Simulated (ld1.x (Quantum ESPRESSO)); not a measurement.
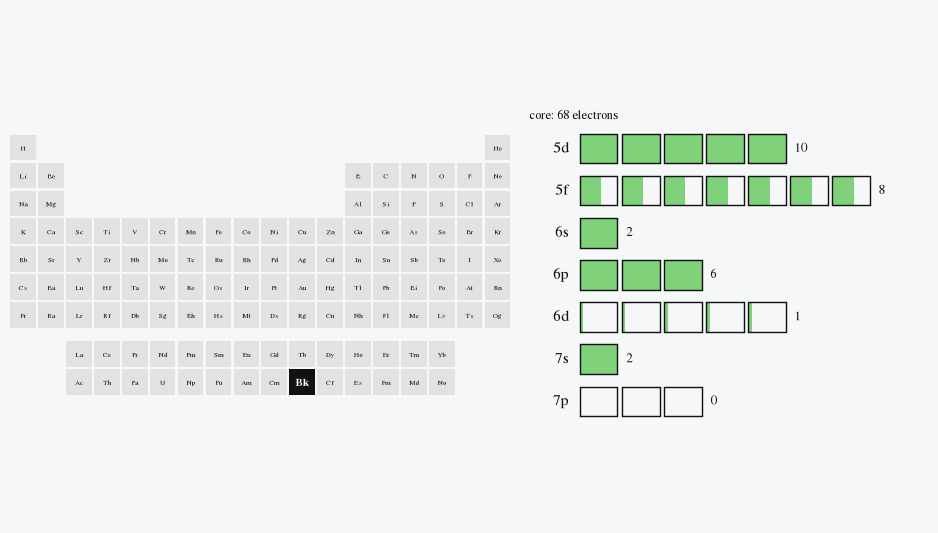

*Left, the place of berkelium in the periodic table; right, the valence shells of the reference configuration: a box for each of the 2l + 1 orbitals, shaded by the share of the shell that is filled, with the electron count at the right.*

**Bk: pseudopotential generation**

System: berkelium (Bk, Z = 97), core [Xe] 4f14, reference valence 5d10 5f8 6s2 6p6 6d1 7s2 7p0, valence charge 29.
Method: PAW potential, PBEsol, fully relativistic, made with ld1.x (Quantum ESPRESSO) 7.5.

### The input
```
 &input
   title='Bk', zed=97., rel=2, dft='PBESOL', iswitch=3,
   config='[Rn] 5f8 6d1 7s2 7p0', rel_dist='average',
   nld=7, rlderiv=3.70, eminld=-11.0, emaxld=5.0, deld=0.04
 /
 &inputp
   pseudotype=3, lpaw=.true., tm=.true., lloc=-2, rcloc=1.35,
   nlcc=.true., new_core_ps=.true.,
   which_augfun='PSQ', rmatch_augfun=0.85,
   file_pseudopw='Bk.UPF', file_wfcaegen='ae.wfc', file_wfcncgen='nc.wfc', file_beta='beta', file_chi='chi', file_wfcusgen='us.wfc'
 /
8
6S  1  0   2.00   0.00  1.90  2.35  0.0
7S  2  0   2.00   0.00  1.90  2.35  0.0
6P  2  1   6.00   0.00  3.20  3.40  0.0
7P  3  1   0.00   0.00  3.20  3.40  0.0
5D  3  2  10.00   0.00  1.05  1.35  0.0
6D  4  2   1.00   0.00  1.05  1.35  0.0
5F  4  3   8.00   0.00  1.35  1.85  0.0
5F  4  3   0.00  -0.20  1.35  1.85  0.0
 &test
   configts(1)='5d10 5f8 6s2 6p6 6d1 7s2 7p0'
 /
```

Hardware: 1 CPU thread, shared host.

Launched with:
```bash
ld1.x < Bk.in > Bk.out
```

### Output
```
     Program LD1 v.7.5
 classical turning point too close to mesh           7           0          -1
 classical turning point too close to mesh           7           1           1
 classical turning point too close to mesh           7           1          -2
 classical turning point too close to mesh           5           3           3
 classical turning point too close to mesh           5           3          -4
 classical turning point too close to mesh           6           2           2
 classical turning point too close to mesh           6           2          -3
 classical turning point too close to mesh           7           1           1
 classical turning point too close to mesh           7           1          -2
 state nlj           6           2   1.5000000000000000       not converged
 state nlj           6           2   2.5000000000000000       not converged
 state nlj           7           1   1.5000000000000000       not converged
 state nlj           5           3   3.5000000000000000       not converged
 state nlj           6           2   1.5000000000000000       not converged
 state nlj           6           2   2.5000000000000000       not converged
 state nlj           7           1  0.50000000000000000       not converged
 state nlj           7           1   1.5000000000000000       not converged
     --------------------------- All-electron run ----------------------------

     Bk
     dirac relativistic calculation

     atomic number is 97.00
     dft =PBESOL   lsd =0 sic =0 latt =0  beta=0.20 tr2=1.0E-14
     Exchange-correlation= PBESOL
                           (   1   4  10   8   0   0   0)
     mesh =1295 r(mesh) =  99.51307 a.u. xmin = -7.00 dx = 0.01250
     1 Ry =  13.60569312 eV, c = 137.03599908

     n l j   nl                  e(Ry)          e(Ha)          e(eV)
     Spin orbit split results
     1 0 0.5 1S 1( 2.00)     -9699.8547     -4849.9274   -131973.2466
     2 0 0.5 2S 1( 2.00)     -1849.0279      -924.5140    -25157.3068
     2 1 0.5 2P 1( 2.00)     -1785.2199      -892.6100    -24289.1544
     2 1 1.5 2P 1( 4.00)     -1417.7321      -708.8660    -19289.2275
     3 0 0.5 3S 1( 2.00)      -474.7490      -237.3745     -6459.2893
     3 1 0.5 3P 1( 2.00)      -445.8857      -222.9429     -6066.5841
     3 1 1.5 3P 1( 4.00)      -360.0261      -180.0131     -4898.4049
     4 0 0.5 4S 1( 2.00)      -124.8307       -62.4153     -1698.4077
     4 1 0.5 4P 1( 2.00)      -111.6581       -55.8291     -1519.1864
     4 1 1.5 4P 1( 4.00)       -88.6702       -44.3351     -1206.4197
     3 2 1.5 3D 1( 4.00)      -315.5725      -157.7863     -4293.5832
     3 2 2.5 3D 1( 6.00)      -298.7233      -149.3616     -4064.3369
     5 0 0.5 5S 1( 2.00)       -28.5836       -14.2918      -388.8993
     5 1 0.5 5P 1( 2.00)       -23.2706       -11.6353      -316.6126
     5 1 1.5 5P 1( 4.00)       -17.4686        -8.7343      -237.6720
     4 2 1.5 4D 1( 4.00)       -68.0952       -34.0476      -926.4822
     4 2 2.5 4D 1( 6.00)       -63.9553       -31.9777      -870.1563
     6 0 0.5 6S 1( 2.00)        -4.2467        -2.1233       -57.7787
     5 2 1.5 5D 1( 4.00)        -9.7521        -4.8760      -132.6836
     5 2 2.5 5D 1( 6.00)        -8.8874        -4.4437      -120.9186
     4 3 2.5 4F 1( 6.00)       -36.8473       -18.4236      -501.3330
     4 3 3.5 4F 1( 8.00)       -35.7208       -17.8604      -486.0056
     6 1 0.5 6P 1( 2.00)        -2.6698        -1.3349       -36.3245
     6 1 1.5 6P 1( 4.00)        -1.7346        -0.8673       -23.6004
     5 3 2.5 5F 1( 3.43)        -0.6077        -0.3038        -8.2679
     5 3 3.5 5F 1( 4.57)        -0.4936        -0.2468        -6.7164
     6 2 1.5 6D 1( 0.40)        -0.1704        -0.0852        -2.3182
     6 2 2.5 6D 1( 0.60)        -0.1270        -0.0635        -1.7284
     7 0 0.5 7S 1( 2.00)        -0.3415        -0.1707        -4.6461
     7 1 0.5 7P 1( 0.00)        -0.1198        -0.0599        -1.6293
     7 1 1.5 7P 1( 0.00)        -0.0684        -0.0342        -0.9301
     Averaged results
     1 0     1S 1( 2.00)     -9699.8547     -4849.9274   -131973.2466
     2 0     2S 1( 2.00)     -1849.0279      -924.5140    -25157.3068
     2 1     2P 1( 6.00)     -1540.2280      -770.1140    -20955.8698
     3 0     3S 1( 2.00)      -474.7490      -237.3745     -6459.2893
     3 1     3P 1( 6.00)      -388.6460      -194.3230     -5287.7980
     4 0     4S 1( 2.00)      -124.8307       -62.4153     -1698.4077
     4 1     4P 1( 6.00)       -96.3329       -48.1664     -1310.6753
     3 2     3D 1(10.00)      -305.4630      -152.7315     -4156.0354
     5 0     5S 1( 2.00)       -28.5836       -14.2918      -388.8993
     5 1     5P 1( 6.00)       -19.4026        -9.7013      -263.9855
     4 2     4D 1(10.00)       -65.6113       -32.8056      -892.6867
     6 0     6S 1( 2.00)        -4.2467        -2.1233       -57.7787
     5 2     5D 1(10.00)        -9.2332        -4.6166      -125.6246
     4 3     4F 1(14.00)       -36.2036       -18.1018      -492.5745
     6 1     6P 1( 6.00)        -2.0463        -1.0232       -27.8418
     5 3     5F 1( 8.00)        -0.5425        -0.2713        -7.3813
     6 2     6D 1( 1.00)        -0.1444        -0.0722        -1.9643
     7 0     7S 1( 2.00)        -0.3415        -0.1707        -4.6461
     7 1     7P 1( 0.00)        -0.0855        -0.0427        -1.1632

     final scf error:  5.1E-15 reached in  43 iterations

     Etot =  -64442.615830 Ry,  -32221.307915 Ha, -876786.455020 eV

     Ekin =   81720.674780 Ry,   40860.337390 Ha, 1111866.422867 eV
     Encl = -168936.867915 Ry,  -84468.433957 Ha,-2298503.182006 eV
     Eh   =   23815.991623 Ry,   11907.995811 Ha,  324033.073438 eV
     Exc  =   -1042.414318 Ry,    -521.207159 Ha,  -14182.769320 eV

     normalization and overlap integrals

     s(1S/1S) =  1.000000  <r> =   0.0126  <r2> =    0.0002  r(max) =   0.0074
     s(2S/2S) =  1.000000  <r> =   0.0519  <r2> =    0.0033  r(max) =   0.0445
     s(2P/2P) =  1.000000  <r> =   0.0418  <r2> =    0.0022  r(max) =   0.0322
     s(2P/2P) =  1.000000  <r> =   0.0527  <r2> =    0.0034  r(max) =   0.0408
     s(3S/3S) =  1.000000  <r> =   0.1356  <r2> =    0.0212  r(max) =   0.1256
     s(3P/3P) =  1.000000  <r> =   0.1271  <r2> =    0.0190  r(max) =   0.1165
     s(3P/3P) =  1.000000  <r> =   0.1467  <r2> =    0.0250  r(max) =   0.1354
     s(4S/4S) =  1.000000  <r> =   0.2934  <r2> =    0.0974  r(max) =   0.2795
     s(4P/4P) =  1.000000  <r> =   0.2909  <r2> =    0.0965  r(max) =   0.2760
     s(4P/4P) =  1.000000  <r> =   0.3289  <r2> =    0.1229  r(max) =   0.3128
     s(3D/3D) =  1.000000  <r> =   0.1261  <r2> =    0.0187  r(max) =   0.1041
     s(3D/3D) =  1.000000  <r> =   0.1318  <r2> =    0.0202  r(max) =   0.1095
     s(5S/5S) =  1.000000  <r> =   0.6011  <r2> =    0.4041  r(max) =   0.5771
     s(5P/5P) =  1.000000  <r> =   0.6214  <r2> =    0.4339  r(max) =   0.5917
     s(5P/5P) =  1.000000  <r> =   0.7017  <r2> =    0.5527  r(max) =   0.6622
     s(4D/4D) =  1.000000  <r> =   0.3235  <r2> =    0.1205  r(max) =   0.3013
     s(4D/4D) =  1.000000  <r> =   0.3345  <r2> =    0.1287  r(max) =   0.3089
     s(6S/6S) =  1.000000  <r> =   1.3187  <r2> =    1.9437  r(max) =   1.2066
     s(5D/5D) =  1.000000  <r> =   0.7726  <r2> =    0.6779  r(max) =   0.7049
     s(5D/5D) =  1.000000  <r> =   0.8002  <r2> =    0.7273  r(max) =   0.7318
     s(4F/4F) =  1.000000  <r> =   0.3190  <r2> =    0.1186  r(max) =   0.2593
     s(4F/4F) =  1.000000  <r> =   0.3243  <r2> =    0.1224  r(max) =   0.2659
     s(6P/6P) =  1.000000  <r> =   1.4693  <r2> =    2.4305  r(max) =   1.3169
     s(6P/6P) =  1.000000  <r> =   1.7311  <r2> =    3.3854  r(max) =   1.5110
     s(5F/5F) =  1.000000  <r> =   1.1706  <r2> =    1.6876  r(max) =   0.8828
     s(5F/5F) =  1.000000  <r> =   1.2109  <r2> =    1.8203  r(max) =   0.9051
     s(6D/6D) =  1.000000  <r> =   3.0165  <r2> =   11.1104  r(max) =   2.1442
     s(6D/6D) =  1.000000  <r> =   3.3105  <r2> =   13.5004  r(max) =   2.3113
     s(7S/7S) =  1.000000  <r> =   3.7576  <r2> =   16.0085  r(max) =   3.1988
     s(7P/7P) =  1.000000  <r> =   5.0641  <r2> =   29.6611  r(max) =   4.1074
     s(7P/7P) =  1.000000  <r> =   6.2108  <r2> =   44.8702  r(max) =   4.9545

     ------------------------ End of All-electron run ------------------------

     --------------------- Generating PAW atomic setup --------------------

      Generating local potential from pseudized AE potential:
      Matching radius rcloc =   1.3500
      Enforcing V''(0)=0 (lloc=-2)

      Local pseudo, rcloc= 1.350 Estimated cut-off energy=    17.55 Ry

      Computing core charge for nlcc:

       r > 0.56 : true rho core
      Core charge pseudized with two Bessel functions
      Integrated core pseudo-charge :  29.08

     Fully relativistic calculation: |psi|^2

     Wfc 6S LC norm =  0.99963165 SC norm =  0.00036835 missing  0.00000000
     Speed at rcutus      0.432 a.u.,  v/c =  0.003154,  (v/c)^2 = -0.00000995

     Wfc 7S LC norm =  0.99995911 SC norm =  0.00003947 missing  0.00000142
     Speed at rcutus      0.528 a.u.,  v/c =  0.003850,  (v/c)^2 =  0.00001483

     Wfc 6P LC norm =  0.99970530 SC norm =  0.00029470 missing  0.00000000
     Speed at rcutus      0.120 a.u.,  v/c =  0.000877,  (v/c)^2 = -0.00000077

     Wfc 6P LC norm =  0.99978857 SC norm =  0.00021137 missing  0.00000006
     Speed at rcutus      0.181 a.u.,  v/c =  0.001321,  (v/c)^2 = -0.00000174

     Wfc 7P LC norm =  0.99997911 SC norm =  0.00002077 missing  0.00000012
     Speed at rcutus      0.345 a.u.,  v/c =  0.002519,  (v/c)^2 =  0.00000635

     Wfc 7P LC norm =  0.99998606 SC norm =  0.00001202 missing  0.00000192
     Speed at rcutus      0.259 a.u.,  v/c =  0.001892,  (v/c)^2 =  0.00000358

     Wfc 5D LC norm =  0.99906394 SC norm =  0.00093606 missing  0.00000000
     Speed at rcutus      0.665 a.u.,  v/c =  0.004854,  (v/c)^2 = -0.00002356

     Wfc 5D LC norm =  0.99911930 SC norm =  0.00088070 missing  0.00000000
     Speed at rcutus      0.610 a.u.,  v/c =  0.004453,  (v/c)^2 = -0.00001983

     Wfc 6D LC norm =  0.99993031 SC norm =  0.00006967 missing  0.00000002
     Speed at rcutus      1.041 a.u.,  v/c =  0.007593,  (v/c)^2 =  0.00005766

     Wfc 6D LC norm =  0.99994238 SC norm =  0.00005525 missing  0.00000237
     Speed at rcutus      0.869 a.u.,  v/c =  0.006340,  (v/c)^2 =  0.00004020

     Wfc 5F LC norm =  0.99954900 SC norm =  0.00045100 missing  0.00000000
     Speed at rcutus      0.707 a.u.,  v/c =  0.005161,  (v/c)^2 =  0.00002664

     Wfc 5F LC norm =  0.99957211 SC norm =  0.00042782 missing  0.00000006
     Speed at rcutus      0.754 a.u.,  v/c =  0.005504,  (v/c)^2 =  0.00003029
      Wfc-us  6S rcutus= 2.340  Estimated cut-off energy=    10.47 Ry
      Wfc-us  7S rcutus= 2.340  Estimated cut-off energy=    21.17 Ry
      Wfc-us  6P rcutus= 3.405  Estimated cut-off energy=     7.95 Ry
      Wfc-us  6P rcutus= 3.405  Estimated cut-off energy=     7.68 Ry
      Wfc-us  7P rcutus= 3.405  Estimated cut-off energy=     6.18 Ry
      Wfc-us  7P rcutus= 3.405  Estimated cut-off energy=    14.37 Ry
      Wfc-us  5D rcutus= 1.350  Estimated cut-off energy=    68.70 Ry
      Wfc-us  5D rcutus= 1.350  Estimated cut-off energy=    68.29 Ry
      Wfc-us  6D rcutus= 1.350  Estimated cut-off energy=    55.03 Ry
      Wfc-us  6D rcutus= 1.350  Estimated cut-off energy=    54.06 Ry
      Wfc-us  5F rcutus= 1.869  Estimated cut-off energy=    46.10 Ry
      Wfc-us  5F rcutus= 1.869  Estimated cut-off energy=    45.97 Ry
      Wfc-us  5F rcutus= 1.869  Estimated cut-off energy=    53.29 Ry
      Wfc-us  5F rcutus= 1.869  Estimated cut-off energy=    49.83 Ry

     Required augmentation: PSQ   radius:    0.850000

     Q pseudized with Bessel functions
     Expected ecutrho=     733.6971 due to l1=  1   l2=  3

 %%%%%%%%%%%%%%%%%%%%%%%%%%%%%%%%%%%%%%%%%%%%%%%%%%%%%%%%%%%%%%%%%%%%%%%%%%%%%%
     Error in routine new_paw_hamiltonian (1):
     negative rho
 %%%%%%%%%%%%%%%%%%%%%%%%%%%%%%%%%%%%%%%%%%%%%%%%%%%%%%%%%%%%%%%%%%%%%%%%%%%%%%

     stopping ...
```

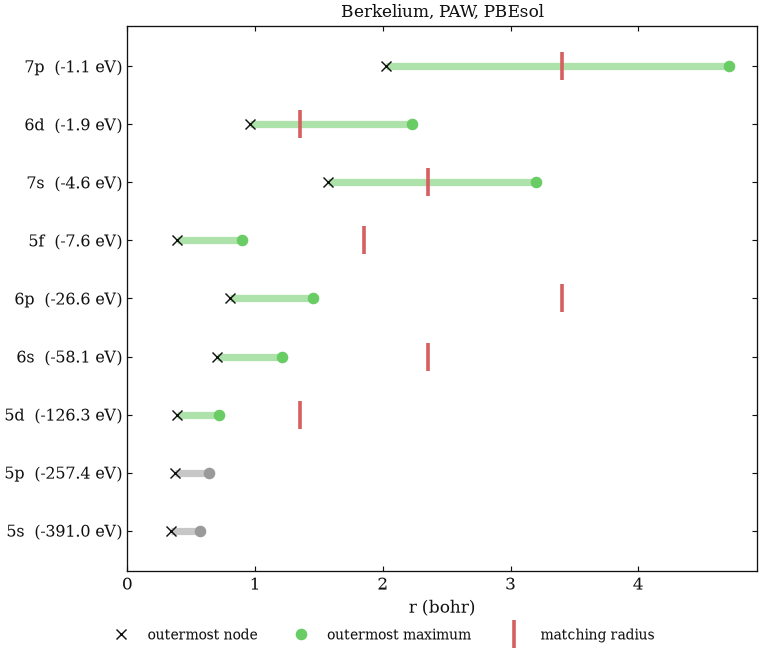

*Outer shells of the all-electron reference atom: each bar runs from the outermost node (or the nucleus) to the outermost maximum of u(r); the tick is the radius chosen for the pseudo-wave. Shells without a tick have no pseudo-wave of their own. Levels, nodes and maxima are from ld1.x, scalar-relativistic.*

- Radii against the shells: 5d: 1.35 bohr, outside the maximum; 6s: 2.35 bohr, outside the maximum; 6p: 3.40 bohr, outside the maximum; 5f: 1.85 bohr, outside the maximum; 7s: 2.35 bohr, between node and maximum; 6d: 1.35 bohr, between node and maximum; 7p: 3.40 bohr, between node and maximum.

### What the run reported

| quantity | value |
| --- | --- |
| outcome | ended with an error |
| wall time | 1.2 s |

### Diagnosis

The generator stopped with the message “new_paw_hamiltonian: negative rho”. In words: the spherical valence density built from the smooth waves and the augmentation charge turned negative at some radius.
